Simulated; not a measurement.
# Eu (Im-3m) at temperature and pressure

Aim: how pressure changes the thermal expansion of Eu.

Main program and level: unnamed code; DFT PBE, scalar-relativistic, plane waves, PAW.

The database entry behind the starting cell differs from later determinations by our own check (about 0.5 % long), so it need not match the best structure at ambient conditions.

## (1) Starting point

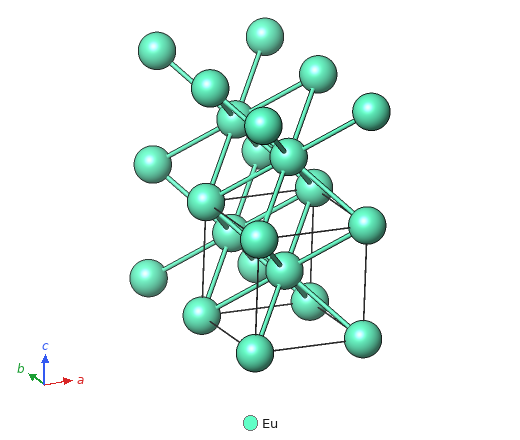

The cell as given, slightly off an axis (europium green). 1×2×2 cells are drawn. This picture shows the conventional cell, with its axes. Some periodic images of atoms are drawn too.

Coordinates:

```cif
data_structure
_symmetry_space_group_name_H-M 'P 1'
_symmetry_Int_Tables_number 1
_cell_length_a 3.9889
_cell_length_b 3.9889
_cell_length_c 3.9889
_cell_angle_alpha 109.471
_cell_angle_beta 109.471
_cell_angle_gamma 109.471
_cell_volume 48.86
loop_
_atom_site_label
_atom_site_type_symbol
_atom_site_fract_x
_atom_site_fract_y
_atom_site_fract_z
_atom_site_occupancy
Eu1 Eu 0.00000 0.00000 0.00000 1
```

## (2) Probe on a coarse mesh

A cheap single point shows whether the cell is a metal or an insulator and how far it is from rest; that sets the k-mesh and the occupations of what follows.

input.yaml

```yaml
crystal:
  lattice:
    - [-2.303, 2.303, 2.303]
    - [2.303, -2.303, 2.303]
    - [2.303, 2.303, -2.303]
  atoms:
    - { symbol: Eu, position: [0.0, 0.0, 0.0], spin: 7.0 }
kpoints:
  mp_grid: { grid: [6, 6, 6] }
hamiltonian:
  xc: pbe
scf:
  occupations: { method: gaussian, width: 0.1 }
  lower_state_search: "off"
output:
  forces: true
  stress: true
  eigenvalues: true
  populations: true
magnetization:
  spin_polarized: true
```

Run with:

```bash
dft run input.yaml --threads 8 --pin off --max-ram 16384MiB --backend cpu --events-out ev --progress --plain --runs-dir out
```

Numbers of over 12 decimals in the logs are rounded to 6 here.

The program printed:

```text
Eu: projections on atomic orbitals take those of the free atom [Kr 4d10] 4f7 5s2 5p6 5d0 6s2, of charge +0.00 (hamiltonian.pseudopotentials.projection_atoms); the dataset's partial waves leave at most 1.0e-3 of an orbital's norm unspanned inside its sphere
Engine: dft, aarch64-unknown-linux-gnu
Pseudopotentials: kind: paw
Pseudopotential: Eu, paw, valence charge 17, recommended cutoff 420 eV (normal), Eu.paw
Functional definition: PBE
  parameter kappa = 0.804
  parameter beta = 0.066725
  exchange = pbe_x(kappa = kappa, mu = beta*pi^2/3)
  correlation = pbe_c(beta = beta)
Crystal: 1 atoms, lattice volume = 48.859 Å³
Basis set: ecut = 420 eV, 959 PW (Γ), exchange–correlation on 54×54×54 points (8 copies of the dense FFT grid, shifted against one another)
Bands: 16, of which v1, the nominal top of the filled ones, is band 9 counted from 1 (8 counted from 0)
Symmetry: 48 space group operations
Space group: Im-3m (ITA 229), of the structure as read, at distance tolerance 3.7e-5 Å
Magnetic group: BNS 229.140 (UNI 1642), of the structure as read, at distance tolerance 3.7e-5 Å
k-points: 16 of 216
Non-local potential: Eu, projectors of the file, l = 0: 3, l = 1: 2, l = 2: 2, l = 3: 3
PAW form: soft (Blöchl's): semilocal exchange-correlation on the pseudo side does not see the compensation charge
PAW one-centre angular grid: Eu, 590 points (default); XC on 64 Gauss nodes
Initial density: superposition of atomic densities (chi_scale 0.1, normalization cell)
Starting moments: Σ|m| = 7 μB on 1 of 1 site
Initial wavefunctions: pseudopotential atomic-orbital guess
Functional: x = pbe(κ = 0.804, μ = 0.219515), c = pbe(β = 0.066725)
SCF iter   1: F=—  HF=-8764.617344 eV  |F-HF|=—  |Δ(HF+E_count)|=         —  Δρ=2.96e-1 (↑2.96e-1 ↓2.20e-1)  dr2=2.72e0  dr2_m=2.98e1  M=7.933 μB ∫|m|=7.933 μB  β_m=1.00  ethr=3.10e-3  ⟨swp⟩=5.0  Hψ=2242  notcnv=0
preconditioner: auto → Kerker (q_TF=auto, 2.288 Å⁻¹)  [metal: Δε(μ)=0.013 eV  Ē_g=3.785 eV  σ=0.100 eV  W_gap=0.07  n_scr=12 (ndim 8)  ℏωp=15.9 eV  f_vac=0.000  D(μ)=3.46/eV (n_scr^D=42)]
spin=Collinear: Kerker preconditioning applied to the charge; magnetization (m = ρ↑ − ρ↓) channel mixes plain (no charge-response kernel on spin).
SCF iter   2: F=—  HF=-8757.784262 eV  |F-HF|=—  |Δ(HF+E_count)|=    6.83e0  Δρ=4.98e-2 (↑4.98e-2 ↓2.10e-2)  dr2=4.57e-1  dr2_m=5.31e-1  M=7.667 μB ∫|m|=7.667 μB  β_m=1.00  ethr=3.10e-3  ⟨swp⟩=3.2  Hψ=1543  notcnv=0  defer=32
SCF iter   3: F=—  HF=-8760.791791 eV  |F-HF|=—  |Δ(HF+E_count)|=    3.01e0  Δρ=8.03e-3 (↑8.03e-3 ↓3.89e-3)  dr2=4.43e-2  dr2_m=6.06e-3  M=7.556 μB ∫|m|=7.556 μB  β_m=1.00  ethr=2.69e-3  ⟨swp⟩=3.2  Hψ=1256  notcnv=0  defer=29
SCF iter   4: F=—  HF=-8763.472261 eV  |F-HF|=—  |Δ(HF+E_count)|=    2.68e0  Δρ=4.74e-3 (↑2.58e-3 ↓4.74e-3)  dr2=1.18e-2  dr2_m=4.89e-3  M=7.529 μB ∫|m|=7.529 μB  β_m=0.30  ethr=2.61e-4  ⟨swp⟩=2.6  Hψ=1053  notcnv=0  defer=27
SCF iter   5: F=—  HF=-8765.070889 eV  |F-HF|=—  |Δ(HF+E_count)|=    1.60e0  Δρ=1.18e-2 (↑1.18e-2 ↓5.18e-3)  dr2=2.00e-2  dr2_m=2.98e-2  M=7.503 μB ∫|m|=7.503 μB  β_m=0.30  ethr=6.95e-5  ⟨swp⟩=3.1  Hψ=1101  notcnv=0  defer=26
SCF iter   6: F=—  HF=-8765.825349 eV  |F-HF|=—  |Δ(HF+E_count)|=   7.54e-1  Δρ=9.74e-3 (↑9.74e-3 ↓6.55e-3)  dr2=8.90e-2  dr2_m=6.84e-3  M=7.524 μB ∫|m|=7.524 μB  β_m=1.00  ethr=6.95e-5  ⟨swp⟩=2.6  Hψ=1180  notcnv=0  defer=25
SCF iter   7: F=—  HF=-8766.168770 eV  |F-HF|=—  |Δ(HF+E_count)|=   3.43e-1  Δρ=1.36e-2 (↑1.36e-2 ↓1.61e-3)  dr2=6.26e-2  dr2_m=2.49e-2  M=7.451 μB ∫|m|=7.451 μB  β_m=0.30  ethr=6.95e-5  ⟨swp⟩=2.6  Hψ=1127  notcnv=0  defer=25
SCF iter   8: F=—  HF=-8766.306266 eV  |F-HF|=—  |Δ(HF+E_count)|=   1.37e-1  Δρ=4.06e-3 (↑4.06e-3 ↓1.80e-3)  dr2=1.21e-2  dr2_m=1.08e-3  M=7.498 μB ∫|m|=7.498 μB  β_m=1.00  ethr=6.95e-5  ⟨swp⟩=2.3  Hψ=1041  notcnv=0  defer=25
SCF iter   9: F=—  HF=-8766.375766 eV  |F-HF|=—  |Δ(HF+E_count)|=   6.95e-2  Δρ=4.73e-3 (↑4.73e-3 ↓5.68e-4)  dr2=7.79e-3  dr2_m=3.05e-3  M=7.476 μB ∫|m|=7.476 μB  β_m=0.30  ethr=6.95e-5  ⟨swp⟩=2.9  Hψ=946  notcnv=0  defer=25
SCF iter  10: F=—  HF=-8766.404979 eV  |F-HF|=—  |Δ(HF+E_count)|=   2.92e-2  Δρ=1.48e-3 (↑1.48e-3 ↓3.90e-4)  dr2=6.40e-4  dr2_m=3.66e-4  M=7.485 μB ∫|m|=7.485 μB  β_m=1.00  ethr=4.58e-5  ⟨swp⟩=2.1  Hψ=824  notcnv=0  defer=25
SCF iter  11: F=—  HF=-8766.422048 eV  |F-HF|=—  |Δ(HF+E_count)|=   1.71e-2  Δρ=3.10e-4 (↑2.86e-4 ↓3.10e-4)  dr2=1.33e-6  dr2_m=3.94e-5  M=7.492 μB ∫|m|=7.492 μB  β_m=1.00  ethr=3.77e-6  ⟨swp⟩=2.2  Hψ=742  notcnv=0  defer=25
SCF iter  12: F=—  HF=-8766.428351 eV  |F-HF|=—  |Δ(HF+E_count)|=   6.30e-3  Δρ=1.03e-4 (↑9.12e-5 ↓1.03e-4)  dr2=1.03e-5  dr2_m=1.42e-6  M=7.494 μB ∫|m|=7.494 μB  β_m=1.00  ethr=7.84e-9  ⟨swp⟩=3.0  Hψ=1014  notcnv=0  defer=24
SCF iter  13: F=—  HF=-8766.432125 eV  |F-HF|=—  |Δ(HF+E_count)|=   3.77e-3  Δρ=9.14e-4 (↑9.14e-4 ↓7.50e-5)  dr2=3.03e-4  dr2_m=1.08e-4  M=7.492 μB ∫|m|=7.492 μB  β_m=0.30  ethr=7.84e-9  ⟨swp⟩=3.0  Hψ=1193  notcnv=0  defer=24
Mixer restart at iter 13: flushing history
spin-set hold released at iteration 13 (site moments contracting): the magnetisation degrees of freedom join the quasi-Newton model from the next iteration; the mixer history was flushed
SCF iter  14: F=—  HF=-8766.433912 eV  |F-HF|=—  |Δ(HF+E_count)|=   1.79e-3  Δρ=5.23e-4 (↑5.23e-4 ↓1.28e-4)  dr2=1.59e-4  dr2_m=2.08e-5  M=7.495 μB ∫|m|=7.495 μB  β_m=0.65  ethr=7.84e-9  ⟨swp⟩=3.0  Hψ=1041  notcnv=0  defer=24
SCF iter  15: F=—  HF=-8766.435524 eV  |F-HF|=—  |Δ(HF+E_count)|=   1.61e-3  Δρ=8.77e-4 (↑8.77e-4 ↓1.42e-4)  dr2=2.25e-4  dr2_m=1.15e-4  M=7.492 μB ∫|m|=7.492 μB  β_m=0.67  ethr=7.84e-9  ⟨swp⟩=3.0  Hψ=1197  notcnv=0  defer=25
SCF iter  16: F=—  HF=-8766.435768 eV  |F-HF|=—  |Δ(HF+E_count)|=   2.44e-4  Δρ=2.53e-4 (↑2.53e-4 ↓6.29e-5)  dr2=1.47e-5  dr2_m=1.11e-5  M=7.493 μB ∫|m|=7.493 μB  β_m=0.84  ethr=7.84e-9  ⟨swp⟩=3.6  Hψ=1018  notcnv=0  defer=25
SCF iter  17: F=—  HF=-8766.435770 eV  |F-HF|=—  |Δ(HF+E_count)|=   1.61e-6  Δρ=1.68e-5 (↑1.68e-5 ↓3.37e-6)  dr2=1.81e-7  dr2_m=2.06e-8  M=7.493 μB ∫|m|=7.493 μB  β_m=0.79  ethr=7.84e-9  ⟨swp⟩=2.0  Hψ=693  notcnv=0  defer=25
SCF iter  18: F=-8766.435770 eV  HF=-8766.435770 eV  |F-HF|=2.89e-10  |Δ(HF+E_count)|=   2.23e-8  Δρ=3.28e-6 (↑3.28e-6 ↓7.41e-7)  dr2=3.16e-9  dr2_m=1.44e-9  M=7.493 μB ∫|m|=7.493 μB  ethr=5.88e-10  ⟨swp⟩=7.5  Hψ=2309  notcnv=0
SCF 1 converged in 18 iterations: F = -8766.435770 eV  dr2 = 3.16e-9
  greatest PAW one-centre occupation: 1.001 electrons in one spin orbital (limit 2), on the Eu atom at site 0 (counted from 0), in its partial waves of l = 0
SCF converged after 18 iterations
Magnetization: 7.4932 μB (12.2466 up, 4.7534 down)
Absolute magnetization: 7.4932 μB (∫|ρ↑−ρ↓|, with the PAW one-centre terms)
Spin contamination: 0.0040 ħ² per cell (⟨S²⟩ above its minimum at these occupations)
Per-site moments (μB) at R_I (Å): [(7.156131, 1.645427)]
Free energy (F): -8766.435770 eV
Harris-Foulkes:  -8766.435770 eV  (|F-HF|=2.89e-10)
Internal energy: -8766.425885 eV  (E = F + TS)
E sigma→0 (E₀):  -8766.430828 eV
Entropy (-TS):   -0.009885 eV (-9.885 meV/atom)
Fermi energy:    7.655308 eV
--- Per-component energies (eV) ---
  E_band       = -72.113014
  E_kinetic    = 347.930972
  E_local      = -2292.434078  (includes V_loc(G=0)·N_el)
  E_nonlocal   = 476.739175
  E_hartree    = 910.242676
  E_xc         = -175.286039
  E_vxc        = -200.271933  (∫ρ·V_xc dr)
  E_paw        = -6389.604147  (= ΣΔE_a)
  E_vpaw       = -224.559412  (= ΣTr[D̂ρ^β])
  E_aug_tail   = -0.000000  (compensation charges beyond the density's cutoff)
  E_ewald      = -1644.014444
  E_smearing   = -0.009885  (= −TS)
  E_closure    = 0.000000  (closes the sum)
  Σ components = -8766.435770   (vs F -8766.435770, Δ=0.00e0)
--- Forces (eV/Å), atoms counted from 1 ---
  atom   1  Eu     0.00000000    -0.00000000    -0.00000000
  max |Σ_I F_I| component: 5.26e-31 eV/Å
--- Stress (GPa, compression-positive) ---
       -1.624206       0.000000       0.000000
       -0.000000      -1.624206       0.000000
        0.000000       0.000000      -1.624206
  P = ⅓ Tr σ = -1.6242 GPa (-16.242 kbar)
--- Band table (eV; the first three rows and the last of 32) ---
  k-point 0 ↑: bands = [... 5 lower, 7.0917, 7.0917, 7.0917, 7.2089, 7.2089, 7.2089, 7.2439, 9.3382, ... 3 higher]
  k-point 1 ↑: bands = [... 5 lower, 7.0907, 7.0975, 7.1092, 7.1863, 7.1867, 7.1996, 7.2230, 8.9867, ... 3 higher]
  k-point 2 ↑: bands = [... 5 lower, 7.0946, 7.0947, 7.1349, 7.1596, 7.1606, 7.2004, 7.2216, 8.2484, ... 3 higher]
  k-point 15 ↓: bands = [... 5 lower, 7.6608, 11.4131, 11.4131, 11.4131, 11.6904, 11.9986, 11.9986, 11.9986, ... 3 higher]
--- Löwdin populations: 1 site ---
  site symbol       q [e]    m [muB]
     0     Eu     16.9589     7.4717
  spilling = 0.002415 (of n_electrons = 17.000000)
```

Run time: 1.4 s. Hardware: 8 threads of Arm Neoverse V1, shared host; peak memory 0.32 GiB; 4.8 s of CPU time.

In the SCF lines HF is the Harris–Foulkes energy and dr2 the Hartree energy of the density residual, in eV; the loop may stop once dr2 is under the threshold and the program's other checks hold. Hψ counts applications of the Hamiltonian.

This step gave:

```
magnetization          : 7.493 μB
absolute magnetization : 7.493 μB
site moments           : 7.156 μB
pressure               : -1.624 GPa
volume per atom        : 48.86 Å³/atom
gap on the k-mesh      : 0 eV
```

Site moment by atom:

```csv
atom,site moment (μB)
Eu1,7.16
```

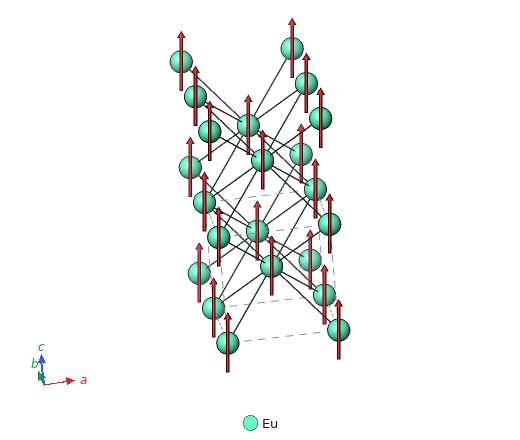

Site moment as arrows, the longest 7.16 μB. Up and down stand for the sign. Arrows give size and sign along the axis of quantisation, drawn up and down the page. 1×2×2 conventional cells are drawn. Some periodic images of atoms are drawn too.

The start is under -1.6 GPa at this level and looks like a metal on this mesh.

(Part 1 of 5 ends here.)

[Logs are printed without paths, hosts, clocks, repeated set-up lines and the standing remarks that a program may print on its own settings, such as how far it seeks lower states.]

[Hosts, paths, dates, database ids (printed as entryN), source tags and the programs' standing remarks are cut or masked in the printed files.]

[A step with changed settings may run another functional than the one named; its input shows which.]

[Pressures of single members of a volume series are the stress at the run's cutoff; with an incomplete basis they can lie off −dE/dV of the same runs, and they are not shown converged.]
